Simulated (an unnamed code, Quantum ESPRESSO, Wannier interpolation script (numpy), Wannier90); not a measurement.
# free-standing triangular W monolayer, spacing 2.74 A in the unnamed code and in Quantum ESPRESSO with Wannier90, part 2 of 2

Aim: run one cell of free-standing triangular W monolayer, spacing 2.74 A through two programs and see how far the Hall conductivities agree.

unnamed code, and Quantum ESPRESSO with Wannier90; PBE, plane waves, spinors with spin–orbit coupling; Wannier interpolation.

So far. Step 4 (Sums over the zone): On the meshes from coarse to fine the spin Hall component z:xy at 300 K reads -1.058, -1.068 and -1.068 (hbar/e) e²/h. The last step changes it by under 1 %, so at the Fermi energy the sum has settled for this model. Step 5 (SCF on spinors, Quantum ESPRESSO): The moments are lost.

## 9. Interpolation on dense meshes

Level of this step: Wannier interpolation of PBE plane-wave DFT on spinors with spin-orbit coupling, PseudoDojo norm-conserving fully relativistic potentials; rigid bands, intrinsic parts; majority spin along the axis (Wannier interpolation script (numpy)).

The same sums are made on Wannier90's model.

A script takes Wannier90's subspace and gauge as they are, with no iterations of its own, and reads the exact spin matrices. Pairs of states closer than 0.02 eV are damped in the spin and orbital sums (the key broadening serves the optics alone). Meshes are rounded to multiples of the Wannier mesh, and the results are averaged over the point group, which imposes its zeros and equalities. The key l_leaves_out drops the listed p shells from the orbital operator. The cell holds 14.0 Å along the normal, vacuum included. Logs give S/cm of that cell; tables and results give the sheet's conductance, and components with a current or field along the normal have no meaning. The axis is that of the majority spin, which the programs print as a positive magnetization.

File berry.in:

```
seed = w
model = wannier90
reduce_mesh = true
fermi_energy = -0.40359
temperature = 300
threads = 2
electrons = 6
meshes = 66 66 1  150 150 1  222 222 1
outer_window = -7.26 30.81
frozen_window = -7.26 2.6
l_leaves_out = 2  # p shells of the metals
broadening = 0.2
```

Started as:

```
$ python berry.py berry.in
```

The log of the run:

```text
Wannier interpolation of Berry-phase quantities

 bands 81, functions 18, k-points 36 (6 6 1), neighbours 8
 states in the outer window: 60 to 80; frozen: 10 to 10
 subspace: Omega_I = 19.6800 A^2 [...]; least singular value of the projections 4.93e-02; [...]; share on the trial orbitals 0.9769
 total spread 32.8505 A^2
   n      centre (A)                     spread (A^2)
   1    0.0000    0.0000    7.0000     2.2943
   2    0.0000    0.0000    7.0000     2.2943
   3    0.0000    0.0000    7.0000     2.5517
   4    0.0000    0.0000    7.0000     2.5516
   5    0.0000    0.0000    7.0000     2.7994
   6    0.0000    0.0000    7.0000     2.7994
[...]
sums are averaged over 48 operations of the point group (24 with time reversal)
 Fermi level of the model for 6 electrons at 300 K: -0.4181 eV (-14 meV from the typed one)
 model ready after 1 s

 anomalous Hall conductivity at the Fermi level (S/cm)
   mesh            T = 0: yz          zx          xy    |  T: yz          zx          xy       seconds   points summed
   66   66    1          0.0         0.0         0.0  |         0.0         0.0         0.0       1.1      4356
  150  150    1          0.0         0.0         0.0  |         0.0         0.0         0.0       0.7      2340
  222  222    1          0.0         0.0         0.0  |         0.0         0.0         0.0       1.2      4788
 mesh 66 66 1: spin Hall z:xy x:yz y:zx    -294.6      -5.6       3.6; orbital    1180.9    -344.3     357.1; Nernst   0.000   0.000   0.000
 mesh 150 150 1: spin Hall z:xy x:yz y:zx    -294.3      -5.7       3.7; orbital    1181.1    -344.1     357.7; Nernst   0.000   0.000   0.000
 mesh 222 222 1: spin Hall z:xy x:yz y:zx    -294.5      -5.8       3.7; orbital    1181.2    -344.0     357.8; Nernst   0.000   0.000   0.000
 largest part removed by the averaging on the shifted mesh 66 66 1 (noise of model and mesh): ahc 0, shc 0, ohc 2

 at the Fermi level, T = 300 K: states below 6.000, density of states 1.402 /eV a cell
[...]
plasma energies xx yy zz (eV):    5.406    5.406    0.000
[...]
spin Hall conductivity ((hbar/e) S/cm); rows current, columns field
   x         0.0        0.0        0.0
             0.0        0.0       -5.8
             0.0       -3.7        0.0
   y         0.0        0.0        5.8
             0.0        0.0        0.0
             3.7        0.0        0.0
   z         0.0     -294.5        0.0
           294.5        0.0        0.0
             0.0        0.0        0.0
 orbital (atom-centred) Hall conductivity ((hbar/e) S/cm); rows current, columns field
   x         0.0        0.0        0.0
             0.0        0.0     -344.0
             0.0     -357.8        0.0
   y         0.0        0.0      344.0
             0.0        0.0        0.0
           357.8        0.0        0.0
   z         0.0     1181.2        0.0
         -1181.2        0.0        0.0
             0.0        0.0        0.0
[...]
done after 4 s
```

Elapsed: 4.4 s, on 2 threads of Arm Neoverse V2, shared host; peak memory 0.2 GiB.

The model follows the run's bands within 1.5 eV of the Fermi energy to 12 meV r.m.s. and 47 meV at worst, inside the 50 and 400 meV that were set as limits.

On the meshes from coarse to fine the spin Hall component z:xy at 300 K reads -1.065, -1.064 and -1.064 (hbar/e) e²/h. The last step changes it by under 1 %, so at the Fermi energy the sum has settled for this model.

## 10. The two chains compared

Potentials: norm-conserving in the unnamed code, norm-conserving in Quantum ESPRESSO (the same PseudoDojo files). Cutoffs 810 and 857.2 eV, self-consistent meshes 9×9×1 and 9×9×1, smearing 0.05 and 0.05 eV.

```csv
quantity,unnamed code,Quantum ESPRESSO
spin Hall conductivity ((hbar/e) e²/h),-1.068,-1.064
"miss along the path near the Fermi energy, r.m.s. (eV)",0.006883,0.0125
```

The runs together. Table of spin Hall conductivity by shift of the Fermi energy, zero at the neutral filling; values in (hbar/e) e²/h:

```csv
shift of the Fermi energy (eV),unnamed code,Quantum ESPRESSO
-1.50,0.813,0.864
-1.25,1.01,1.01
-1.00,-2.74,-2.88
-0.75,-0.815,-0.779
-0.50,-1.39,-1.35
-0.25,-1.36,-1.35
0.00,-1.07,-1.06
0.25,-0.793,-0.801
0.50,-0.036,-0.074
0.75,1.17,1.15
1.00,1.32,1.35
1.25,-0.358,-0.328
1.50,-0.807,-0.803
```

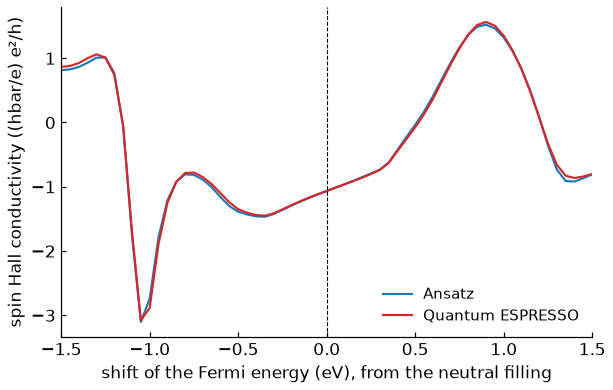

Spin Hall conductivity, plotted against shift of the Fermi energy.

## 11. By hand

The log gives -294.5 (ħ/e) × S/cm for a cell 14.00 Å high. A sheet's conductance is that value times the height: -294.5 S/cm × 14.00×10⁻⁸ cm = -4.123×10⁻⁵ S. One quantum is e²/h = 3.874×10⁻⁵ S, so the sheet carries -1.064 (ħ/e) × e²/h, whatever the vacuum.

## 12. Outcome

```
spin Hall conductivity, unnamed          : -1.068 (hbar/e) e²/h
spin Hall conductivity, Quantum ESPRESSO : -1.064 (hbar/e) e²/h
```

The spin Hall conductivities, -1.07 and -1.06, differ by 0.37 % of the larger. Over the scan the two curves (z:xy) lie furthest apart at a shift of -1.00 eV (-2.74 against -2.88), which is 4.7 % of the larger curve's peak. Both models are summed by one script on like meshes, so this tests the states and the Wannier functions, not the sum. The spin operators differ too: projected for the unnamed code, exact for Quantum ESPRESSO. The orbital Hall values in the logs, 4.18 and 4.27, use the same shells but different trial orbitals. Only the intrinsic part is computed; wherever there are carriers, scattering adds side-jump and skew parts of either sign. The typed moments were lost or fell under 0.15 μB, so the values are those of a state taken as non-magnetic. The atoms were not relaxed.

[Logs and program files are shortened in this print: banners, set-up blocks, solver, clock and traceback lines can be left out without a mark of their own.]

[Logs are printed without paths, hosts, clocks, repeated set-up lines and the standing remarks that a program may print on its own settings, such as how far it seeks lower states.]

[Hosts, paths, dates, database ids (printed as entryN), source tags and the programs' standing remarks are cut or masked in the printed files.]

[Where a cell is said to come from a database of computed structures, the database is the Materials Project.]

[Lattice constants of own cells that a recipe calls measured were typed without a cited source.]

[This study's Quantum ESPRESSO runs used version 7.5.]
